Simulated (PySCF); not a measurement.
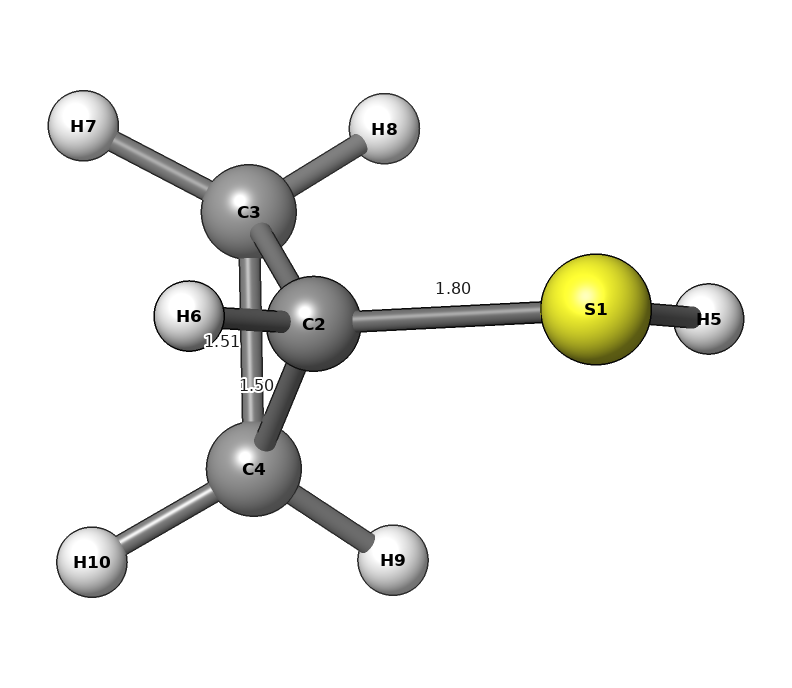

The numbers beside the sticks are distances in Å. Sticks don't show bond order. The geometry was computed by an optimisation with PBE0-D3(BJ)/def2-SVP. No frequency run is at hand to confirm it as a minimum.

Assign a bond order to each marked bond.

Answer. S1–C2 single; C2–C4 single; C3–C4 single.

Give the structure as SMILES.

Answer. SC1CC1

The PBE0-D3(BJ)/def2-SVP geometry optimisation behind this (10 atoms in its input) needed 7.4 s on one thread (processor not recorded).
